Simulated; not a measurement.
# Simulated STM of Pb(110) with every third atom of each close-packed row removed, part 3 of 3

Aim: Tersoff-Hamann images and vacuum spectra of Pb(110) with every third atom of each close-packed row removed.

Plane-wave DFT, PBE-D3(BJ), built-in PAW (the session's first sound run).

So far, work function, upper face (eV): step 2 (relaxation, PBE D3(BJ)) 3.67; step 3 (band densities for the images, PBE D3(BJ)) 3.65; step 4 (another functional: hamiltonian.xc = "r2scan") 3.71.

## 5. Another functional: hamiltonian.xc = "rpbe"

This step: plane-wave DFT, RPBE, built-in PAW; Tersoff-Hamann images, but for the change named below.

The geometry is kept and the functional is RPBE; other changes against the main runs: but for the change named below files and no dispersion term, which doesn't act on the electrons.

input.yaml reads:

```yaml
crystal:
  lattice:
    - [4.95, 0.0, 0.0]
    - [0.0, 10.5005357006, 0.0]
    - [0.0, 0.0, 24.0003571337]
  atoms:
    - { symbol: Pb, position: [0.0, 1.7e-09, 0.3541613965] }
    - { symbol: Pb, position: [0.0, 0.3333333317, 0.3541613965] }
    - { symbol: Pb, position: [0.0, 0.6666666667, 0.3541613965] }
    - { symbol: Pb, position: [0.5, 0.1666666667, 0.4270806983] }
    - { symbol: Pb, position: [0.5, 0.5000000017, 0.4270806983] }
    - { symbol: Pb, position: [0.5, 0.8333333317, 0.4270806983] }
    - { symbol: Pb, position: [0.0, 2.81106e-05, 0.4998146754] }
    - { symbol: Pb, position: [0.0, 0.3333052228, 0.4998146754] }
    - { symbol: Pb, position: [0.0, 0.6666666667, 0.499312233] }
    - { symbol: Pb, position: [0.5, 0.1666666667, 0.5737745916] }
    - { symbol: Pb, position: [0.5, 0.4972435947, 0.5713649409] }
    - { symbol: Pb, position: [0.5, 0.8360897386, 0.5713649409] }
    - { symbol: Pb, position: [0.0, 0.003203588, 0.6410150068] }
    - { symbol: Pb, position: [0.0, 0.3301297453, 0.6410150068] }
kpoints:
  mp_grid: { grid: [12, 6, 1] }
hamiltonian:
  xc: rpbe
scf:
  occupations: { method: fermi_dirac, width: 0.05 }
  convergence: { dr2_threshold: 1.0e-09 }
  n_extra_bands: 28
efield:
  axis: 3
  dipole_correction: true
  ramp_position: 0.97
  ramp_width: 0.06
output:
  band_densities: [{ e_range: [-0.4, 0] }, { e_range: [0, 0.4] }]
  write_potential: true
  write_density: true
  volumetric_format: npy
```

Launch:

```
$ dft run input.yaml --threads 4 --pin off --max-ram 12288MiB --backend cpu --events-out ev --progress --plain --runs-dir out
```

Numbers of over 12 decimals in the logs are rounded to 6 here.

Log:

```text
[...]
Crystal: 14 atoms, lattice volume = 1247.482 Å³
Basis set: ecut = 420 eV, 24423 PW (Γ)
Bands: 126, of which v1, the nominal top of the filled ones, is band 98 counted from 1 (97 counted from 0)
Symmetry: 4 space group operations
[...]
k-points: 28 of 72
[...]
SCF iter   1: F=—  HF=-166901.457366 eV  |F-HF|=—  |Δ(HF+E_count)|=         —  Δρ=1.45e-3  dr2=6.10e-2  ethr=1.77e-3  p=-0.012 e·Å  D=-1.78e-3 V/Å  ΔV_dip=0.04 eV  dr2_dipole=2.73e-3  V_vac-E_F(+/−)=3.49/3.45 eV  ⟨swp⟩=6.4  Hψ=14151  notcnv=0  defer=279
[...]
SCF iter  10: F=-166901.458642 eV  HF=-166901.458642 eV  |F-HF|=1.16e-10  |Δ(HF+E_count)|=   1.54e-9  Δρ=1.01e-7  dr2=2.10e-10  ethr=1.00e-12  p=-0.014 e·Å  D=-1.97e-3 V/Å  ΔV_dip=0.05 eV  dr2_dipole=1.13e-11  V_vac-E_F(+/−)=3.52/3.47 eV  ⟨swp⟩=14.6  Hψ=16358  notcnv=0
SCF 1 converged in 10 iterations: F = -166901.458642 eV  dr2 = 2.10e-10
[...]
SCF converged after 10 iterations
Free energy (F): -166901.458642 eV
[...]
Internal energy: -166901.376874 eV  (E = F + TS)
E sigma→0 (E₀):  -166901.417758 eV
Entropy (-TS):   -0.081768 eV (-5.841 meV/atom)
Fermi energy:    1.462622 eV
Dipole field:    D = -0.001968 V/Å  (p = -0.013565 e·Å, saw-weighted, corrected)
Work function:   Φ+ = 3.5172 eV   Φ− = 3.4700 eV
[...]
--- Band table (eV; the first three rows and the last of 28) ---
  k-point 0: bands = [... 94 lower, 0.6032, 0.6522, 1.2856, 1.6011, 1.7866, 2.0390, 2.1074, 2.2593, ... 24 higher]
  k-point 1: bands = [... 94 lower, 0.7123, 0.9965, 1.2594, 1.3493, 1.6806, 2.0535, 2.0712, 2.2819, ... 24 higher]
  k-point 2: bands = [... 94 lower, 0.7547, 0.9936, 1.0012, 1.4304, 1.6672, 2.0601, 2.2740, 2.3235, ... 24 higher]
  k-point 27: bands = [... 94 lower, 0.9814, 0.9925, 1.1147, 1.1302, 1.3268, 1.8456, 1.8902, 2.6683, ... 24 higher]
--- Band densities, each state counted as filled ---
  window                                       electrons  max residual (eV)  cut levels
  e_range: [-0.4, 0]                            3.750000             4.4e-6           0
  e_range: [0, 0.4]                             3.111111             3.5e-5           0
```

It took 3.9 min on 4 threads of Arm Neoverse V1, shared host; peak memory 5.9 GiB.

Numbers from this step:

- energy at zero smearing: -166901.4178 eV
- work function, upper face: 3.517 eV
- work function, lower face: 3.470 eV
- dipole along the normal: -0.01357 e·Å
- decay constant at -0.4 V: 0.9968 Å⁻¹
- decay constant at +0.4 V: 0.9407 Å⁻¹
- step between the vacuum levels: 0.04723 eV

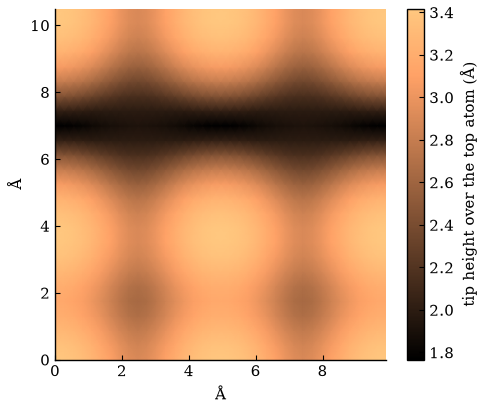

Tip height over the top atom over a1 and a2. Constant current at the density 1.222e-04 e/Å^3, sample bias -0.4 V. The cell is repeated, with its origin at the lower left corner.

The work function comes to 3.52 eV, -0.13 eV from the first level.

## 6. The same run with other settings

This step: plane-wave DFT, PBE-D3(BJ), built-in PAW; Tersoff-Hamann images.

A run with a changed input: it repeats the earlier run that gave the images with kpoints.mp_grid.grid from [12, 6, 1] to [3, 2, 1]; its output block differs too.

Edit input.yaml of step 5 so:

```diff
@@ -21,5 +21,6 @@
 kpoints:
-  mp_grid: { grid: [12, 6, 1] }
+  mp_grid: { grid: [3, 2, 1] }
 hamiltonian:
-  xc: rpbe
+  xc: pbe
+  dispersion: d3bj
 scf:
```

Log:

```text
[...]
Crystal: 14 atoms, lattice volume = 1247.482 Å³
Basis set: ecut = 420 eV, 24423 PW (Γ)
Bands: 126, of which v1, the nominal top of the filled ones, is band 98 counted from 1 (97 counted from 0)
Symmetry: 4 space group operations
[...]
k-points: 4 of 6
[...]
SCF iter   1: F=—  HF=-166691.761204 eV  |F-HF|=—  |Δ(HF+E_count)|=         —  Δρ=1.43e-3  dr2=1.00e-1  ethr=1.77e-3  p=-0.012 e·Å  D=-1.78e-3 V/Å  ΔV_dip=0.04 eV  dr2_dipole=2.53e-5  V_vac-E_F(+/−)=3.64/3.60 eV  ⟨swp⟩=6.8  Hψ=2058  notcnv=0  defer=28
[...]
SCF iter  10: F=-166691.754353 eV  HF=-166691.754353 eV  |F-HF|=2.62e-10  |Δ(HF+E_count)|=   2.33e-9  Δρ=8.38e-8  dr2=1.12e-10  ethr=1.00e-12  p=-0.027 e·Å  D=-3.92e-3 V/Å  ΔV_dip=0.09 eV  dr2_dipole=6.80e-12  V_vac-E_F(+/−)=3.70/3.61 eV  ⟨swp⟩=15.0  Hψ=2381  notcnv=0
SCF 1 converged in 10 iterations: F = -166691.754353 eV  dr2 = 1.12e-10
[...]
SCF converged after 10 iterations
Free energy (F): -166691.754353 eV
[...]
Internal energy: -166691.738084 eV  (E = F + TS)
E sigma→0 (E₀):  -166691.746219 eV
Entropy (-TS):   -0.016269 eV (-1.162 meV/atom)
Fermi energy:    1.303814 eV
Dipole field:    D = -0.003925 V/Å  (p = -0.027056 e·Å, saw-weighted, corrected)
Work function:   Φ+ = 3.7011 eV   Φ− = 3.6069 eV
[...]
--- Band table (eV) ---
  k-point 0: bands = [... 94 lower, 0.4652, 0.5148, 1.1520, 1.4519, 1.6573, 1.8840, 1.9606, 2.1167, ... 24 higher]
  k-point 1: bands = [... 94 lower, 0.6860, 0.7369, 0.7550, 1.6705, 1.8392, 2.0185, 2.1122, 2.1561, ... 24 higher]
  k-point 2: bands = [... 94 lower, 0.1551, 0.2767, 0.3869, 0.8450, 1.0582, 1.1001, 1.6660, 1.9272, ... 24 higher]
  k-point 3: bands = [... 94 lower, 0.4347, 0.9282, 1.0238, 1.4927, 1.5978, 1.9531, 2.0085, 2.4175, ... 24 higher]
--- Band densities, each state counted as filled ---
  window                                       electrons  max residual (eV)  cut levels
  e_range: [-0.4, 0]                            3.000000             1.5e-6           0
  e_range: [0, 0.4]                             3.000000             1.7e-5           0
```

Elapsed: 36 s, on 4 threads; peak memory 2.5 GiB.

```tsv
quantity	this run	earlier run	difference
work function, upper face (eV)	3.701	3.652	0.050
work function, lower face (eV)	3.607	3.610	-0.0032
dipole along the normal (e·Å)	-0.02706	-0.01189	-0.015
decay constant at -0.4 V (Å⁻¹)	1.096	1.028	0.069
corrugation at -0.4 V, setpoint from 3 Å (Å)	0.9862	1.617	-0.63
decay constant at +0.4 V (Å⁻¹)	1.033	0.9728	0.060
```

What moves beyond 0.01 in its unit (for the dipole 0.5 % and 5e-5 e·Å, for corrugations under 0.1 Å a tenth of their size): dipole along the normal (-0.0152 e·Å), corrugation at -0.4 V, setpoint from 3 Å (-0.631 Å), decay constant at -0.4 V (+0.0689 Å⁻¹), decay constant at +0.4 V (+0.0598 Å⁻¹) and work function, upper face (+0.0496 eV).

The change shows in the results, which are not taken further.

## 7. The same run with other settings

Another changed input: it repeats the earlier run that gave the images with efield.ramp_width from 0.06 to 0.15, efield.dipole_correction from true to false and efield.amplitude to 0.05; its output block differs too.

Edit input.yaml of step 6 so:

```diff
@@ -21,3 +21,3 @@
 kpoints:
-  mp_grid: { grid: [3, 2, 1] }
+  mp_grid: { grid: [12, 6, 1] }
 hamiltonian:
@@ -31,5 +31,6 @@
   axis: 3
-  dipole_correction: true
+  dipole_correction: false
   ramp_position: 0.97
-  ramp_width: 0.06
+  ramp_width: 0.15
+  amplitude: 0.05
 output:
```

Log:

```text
[...]
Crystal: 14 atoms, lattice volume = 1247.482 Å³
Basis set: ecut = 420 eV, 24423 PW (Γ)
Bands: 126, of which v1, the nominal top of the filled ones, is band 98 counted from 1 (97 counted from 0)
Symmetry: 4 space group operations
[...]
k-points: 28 of 72
[...]
SCF iter   1: F=—  HF=-166691.439518 eV  |F-HF|=—  |Δ(HF+E_count)|=         —  Δρ=1.88e-3  dr2=1.59e0  ethr=1.77e-3  p=-0.024 e·Å  V_vac-E_F(+/−)=4.16/3.15 eV  ⟨swp⟩=6.4  Hψ=14102  notcnv=0  defer=273
[...]
SCF iter  10: F=-166691.371362 eV  HF=-166691.371362 eV  |F-HF|=1.46e-10  |Δ(HF+E_count)|=   2.76e-9  Δρ=9.56e-8  dr2=1.88e-10  ethr=1.00e-12  p=0.214 e·Å  V_vac-E_F(+/−)=4.14/3.28 eV  ⟨swp⟩=14.8  Hψ=17130  notcnv=0
WARN: efield: at this solve's end the planar-averaged density reaches 1.71e-5 e/Å³ inside the ramp window [0.9283, 0.1617] (bound 1e-5 e/Å³); the window's nearer edge stands 4.62 Å from this solve's nearest atom along the axis. Its free energy, forces, stress, dipole, levels and responses can be off, and this figure does not tell by how much. A short vacuum, a low `basis.ecutwfc` or `basis.ecutrho_ratio` and negative occupations (`scf.occupations.method`) can put density there. See the manual's quickstart, § The vacuum guard
SCF 1 converged in 10 iterations: F = -166691.371362 eV  dr2 = 1.88e-10
[...]
SCF converged after 10 iterations
Free energy (F): -166691.371362 eV
[...]
Internal energy: -166691.289452 eV  (E = F + TS)
E sigma→0 (E₀):  -166691.330407 eV
Entropy (-TS):   -0.081909 eV (-5.851 meV/atom)
Fermi energy:    1.259123 eV
Dipole field:    D = 0.030986 V/Å  (p = 0.213618 e·Å, saw-weighted)
Work function:   not extracted (applied field tilts the vacuum); planar V_es + V_field profile in the machine report
[...]
Vacuum region:   at the solve's end the planar-averaged density reaches 1.71e-5 e/Å³ inside the ramp window [0.9283, 0.1617] (bound 1e-5 e/Å³)
[...]
--- Band table (eV; the first three rows and the last of 28) ---
  k-point 0: bands = [... 94 lower, 0.4036, 0.4600, 1.0833, 1.4048, 1.5873, 1.8264, 1.9062, 2.0587, ... 24 higher]
  k-point 1: bands = [... 94 lower, 0.5220, 0.7983, 1.0595, 1.1512, 1.4751, 1.8429, 1.8725, 2.0821, ... 24 higher]
  k-point 2: bands = [... 94 lower, 0.5525, 0.7952, 0.8048, 1.2316, 1.4670, 1.8470, 2.0672, 2.1233, ... 24 higher]
  k-point 27: bands = [... 94 lower, 0.7824, 0.8000, 0.9016, 0.9204, 1.1279, 1.6393, 1.6849, 2.4654, ... 24 higher]
--- Band densities, each state counted as filled ---
  window                                       electrons  max residual (eV)  cut levels
  e_range: [-0.4, 0]                            3.750000             4.3e-6           0
  e_range: [0, 0.4]                             3.111111             4.2e-5           0
```

Wall time 3.7 min (4 threads); peak memory 5.9 GiB.

```tsv
quantity	this run	earlier run	difference
dipole along the normal (e·Å)	0.2136	-0.01189	0.23
decay constant at -0.4 V (Å⁻¹)	1.065	1.028	0.038
corrugation at -0.4 V, setpoint from 3 Å (Å)	1.580	1.617	-0.037
decay constant at +0.4 V (Å⁻¹)	1.013	0.9728	0.040
```

The applied field differs between the two, so the dipoles differ in any case.

With the dipole correction off, the periodic images add a field of their own to the typed one.

Besides the dipole, what moves beyond 0.01 in its unit (for the dipole 0.5 % and 5e-5 e·Å, for corrugations under 0.1 Å a tenth of their size): decay constant at +0.4 V (+0.0403 Å⁻¹), decay constant at -0.4 V (+0.0379 Å⁻¹) and corrugation at -0.4 V, setpoint from 3 Å (-0.0371 Å).

With the ramp this near the atoms the program warns of density in it; these numbers are not the system's.

## 8. Outcome

| Property | Result |
| --- | --- |
| work function | 3.65 eV |
| filled states, sample bias -0.05 V, setpoint the mean density at 5 Å | corrugation 1.2 Å, highest over Pb |
| filled states, sample bias -0.4 V, setpoint the mean density at 3 Å | corrugation 1.6 Å, highest over Pb |
| filled states, sample bias -0.4 V, setpoint the mean density at 5 Å | corrugation 0.97 Å, highest over Pb |
| filled states, sample bias -1.2 V, setpoint the mean density at 3 Å | corrugation 1.8 Å, highest over Pb |
| filled states, sample bias -1.2 V, setpoint the mean density at 5 Å | corrugation 1.0 Å, highest 0.8 Å off the nearest upper atom (Pb) |
| empty states, sample bias +0.05 V, setpoint the mean density at 3 Å | corrugation 1.7 Å, highest over Pb |
| empty states, sample bias +0.05 V, setpoint the mean density at 5 Å | corrugation 1.2 Å, highest over Pb |
| empty states, sample bias +0.4 V, setpoint the mean density at 5 Å | corrugation 1.5 Å, highest 1.7 Å off the nearest upper atom (Pb) |
| empty states, sample bias +1.2 V, setpoint the mean density at 3 Å | corrugation 2.0 Å, highest over Pb |
| empty states, sample bias +1.2 V, setpoint the mean density at 5 Å | corrugation 1.2 Å, highest over Pb |

The bright spots lie over Pb or, by bias and height, over a point to the side of Pb in the filled states and over Pb or, by bias and height, over a site between the upper atoms in the empty states, with corrugations from 0.97 to 2.0 Å. Between 3 and 5 Å the density falls as exp(−2κz) with κ from 0.91 to 1.15 Å⁻¹, so the current drops by a factor of 6.2 to 10.0 per ångström. Windows of 0.1 eV or less hold few states of the mesh, so their images are sensitive to sampling. The Tersoff-Hamann model takes an s-wave tip and leaves out forces between tip and sample. The in-plane cell was held at the value typed in, not relaxed. Spin-orbit coupling is left out, which matters for the bands of elements this heavy.

[Logs are printed without paths, hosts, clocks, repeated set-up lines and the standing remarks that a program may print on its own settings, such as how far it seeks lower states.]

[Hosts, paths, dates, database ids (printed as entryN), source tags and the programs' standing remarks are cut or masked in the printed files.]
